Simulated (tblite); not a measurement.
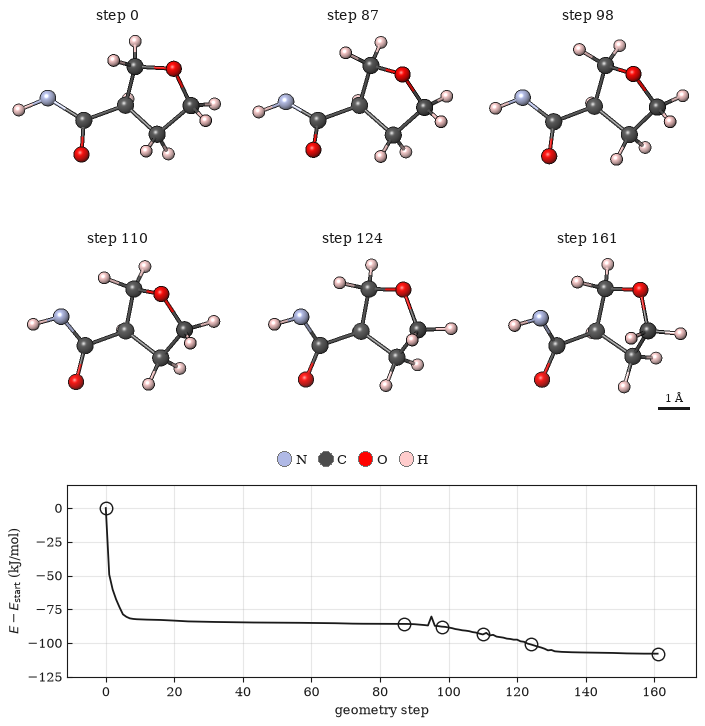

Frames of a relaxation of C5H8NO2 (multiplicity 2), marked on the history of the run. A ball-and-stick model, seen at a tilt.

These are results of GFN2-xTB geometry optimisation, gas phase (tblite 0.8.0), not measurements. 

Q: Describe the path.

A: The largest move after the best rigid fit is that of an H atom, 1.71 Å. Largest moves by element: H 1.71 Å, N 1.42 Å, O 0.76 Å, C 0.60 Å. Among the contacts that change: C–N 1.435 → 1.304 Å, C–C 1.485 → 1.539 Å, C–O 1.277 → 1.228 Å, H–N 1.058 → 1.012 Å. Bond angles that change, for instance: C–C–H 112.9° → 102.5°, N–C–C 122.7° → 113.0°, C–C–H 108.0° → 116.8°. Among other motions, torsion angles change about C–C by about 65°. After 161 geometry steps the energy has fallen by 107.9 kJ/mol. The run took 1.7 s on 1 thread of Intel(R) Xeon(R) Platinum 8259CL CPU @ 2.50GHz (shared host). From step 0 to 87: O and H atoms move most (0.41 Å), energy −85.8 kJ/mol. From step 87 to 98: N and H atoms move most (0.38 Å), energy −2.04 kJ/mol. From step 98 to 110: an H atom moves most (0.58 Å), energy −5.79 kJ/mol. From step 110 to 124: an H atom moves most (0.46 Å), energy −7.40 kJ/mol. From step 124 to 161: an H atom moves most (0.52 Å), energy −6.84 kJ/mol.
